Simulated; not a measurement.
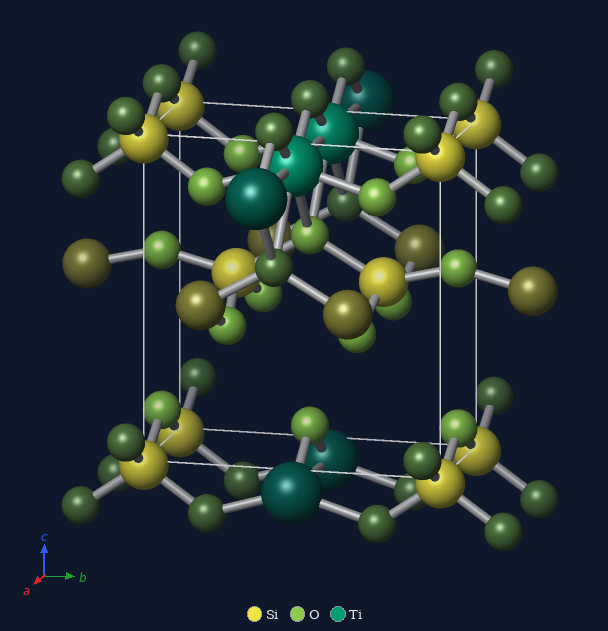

Ball-and-stick drawing of the structure, looking slightly off an axis. The conventional unit cell is outlined; an atom on or near a face, edge or corner is repeated at each equivalent position. Atoms outside the box are added where they are bonded to one inside, in fainter colours.

TiSi3O8, space group Pmm2 (No. 25), a = 2.886 Å, b = 6.262 Å, c = 6.869 Å, α = 90.00°, β = 90.00°, γ = 90.00°. Starting structure: a structure type filled with these elements by a generator (whether the compound takes this form wasn't checked). Earlier steps of the study, as a rule a relaxation of our own, may have changed the cell and positions, so they can lie some per cent off the listed ones. A calculation with the program used it as input.

This one geometry was computed with an electronic-structure code (DFT, plane waves, PAW) at four levels of theory: PBE0, PBE, HSE06 and r2SCAN. It was relaxed beforehand with r2SCAN.

> Which level gives the highest pressure at this volume, and what does that say about its equilibrium volume?

Highest: PBE (6.3 GPa), which points to the largest equilibrium volume. Lowest, with the smallest volume: PBE0 (-1.1 GPa) and HSE06 (-1.0 GPa). Levels within 0.5 GPa of each other can't be told apart.

> How does the band gap change with the level of theory?

PBE: a gap of 3.31 eV, indirect, though the smallest direct gap is only 4 meV larger; r2SCAN: a gap of 3.74 eV, indirect, though the smallest direct gap is only 3 meV larger; HSE06: a gap of 5.10 eV, indirect, though the smallest direct gap is only 1 meV larger; PBE0: a gap of 5.87 eV, indirect, though the smallest direct gap is only 1 meV larger.

> Collect the results in a table.

| level | cutoff (eV) | k-mesh of the run's cell | gap (eV) | pressure (GPa) |
| --- | --- | --- | --- | --- |
| PBE0 | 420 | 6×2×2 | 5.87 | -1.1 |
| PBE | 420 | 8×4×4 | 3.31 | 6.3 |
| HSE06 | 420 | 6×2×2 | 5.10 | -1.0 |
| r2SCAN | 500 | 8×4×4 | 3.74 | 0.0 |

Gaps are taken on the k-mesh, the band path or extra points of each run.

Wall time of the runs with 12 atoms in the input: PBE band structure, 6.8 s; r2SCAN single point, 8.1 s; HSE06 single point, 35 s; PBE0 single point, 45 s. They ran on one NVIDIA H100 GPU, with 2 threads of AMD EPYC 7R13 (Zen 3). Each time covers all that its run computed. The hosts were shared, and the program was a development build.
